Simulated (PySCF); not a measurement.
**C4H7N3 (SMILES CCn1nccn1): density, localisation and related maps**

Input

```
{"job": {"kind": "uv", "xc": "PBE0", "basis": "def2-SVPD", "nstates": 5, "ntriplets": 2}, "charge": 0, "multiplicity": 1}
C     -1.932539     0.336783     0.525284
C     -1.197647    -0.383460    -0.538068
N      0.284239    -0.101877    -0.413453
N      1.008773     0.822777    -0.769659
C      2.254726     0.468732    -0.298486
C      2.151750    -0.672286     0.432373
N      0.818123    -0.963219     0.362211
H     -3.022815    -0.166469     0.451162
H     -1.676138     0.213274     1.703822
H     -2.029900     1.510373     0.332095
H     -1.731294    -0.377758    -1.636555
H     -1.436348    -1.451078    -0.166895
H      3.012476     1.274572    -0.280249
H      2.707492    -1.331115     1.153563
```

Launched as:

```sh
OMP_NUM_THREADS=1 python probes_run.py task.json out
```

Geometry: GFN2-xTB, normal-mode sample at 1000 K.

Computed with PBE0/def2-SVPD, SCF density, gas phase (PySCF).

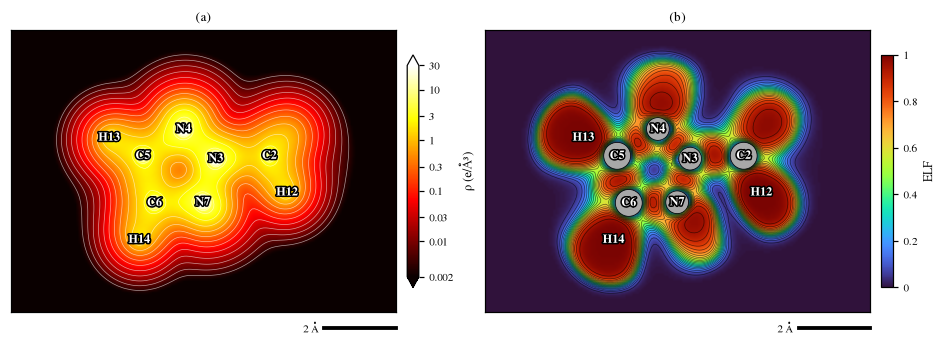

Figure 1. (a) electron density; (b) electron localisation function on the plane of atoms N4, N3 and N7. Grey discs cover the atomic cores in the ELF map.

**Read the bonding off the picture.**

The plane passes through C, N and H nuclei. N–N (1.23 Å): the density is about 3.3 e/Å³ at the midpoint; the ELF peaks at about 0.90 between the atoms (a short, multiple covalent bond). C–C (1.36 Å): ρ at the midpoint is about 2.2 e/Å³; the ELF peaks at about 0.95 between the atoms (localised, covalent bonding). C–N (1.37 Å): ρ is about 2.3 e/Å³ halfway; the ELF peaks at about 0.90 between the atoms; localised, covalent bonding. C–H (1.11 Å): ρ at the midpoint is about 1.9 e/Å³; the ELF climbs to about 1 towards the hydrogen, as it does in any bond to H (a covalent bond by its length). N–N (1.28 Å): ρ at the midpoint is about 3 e/Å³; the ELF peaks at about 0.90 between the atoms, as expected for a covalent bond. The ELF also peaks beside N7 and N4, away from the bonds: lone-pair regions.

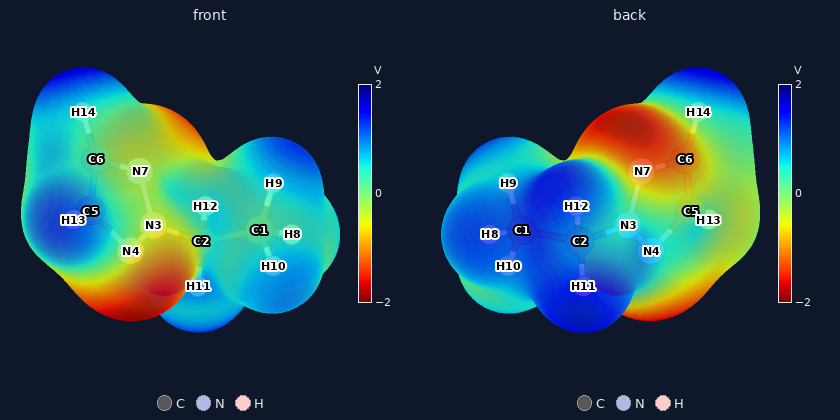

Figure 2. The molecular electrostatic potential painted on the density surface at 0.004 e/bohr³, seen from the front and from behind; the colour scale runs from red (negative) to blue (positive).

**Which sites attract a positive test charge, and which a negative one?**

A positive charge is drawn to the negative regions and a negative charge to the positive ones. The most negative region (about −1.8 V) lies over N4 and N7, the most positive (about +1.7 V) over H11 and H14.

**How polar is the molecule by this calculation?**

Its dipole moment is 1.32 D.

Timing: the TDDFT PBE0/def2-SVPD run behind this (14 atoms in its input) took 80 s of wall time on one thread (processor not recorded).
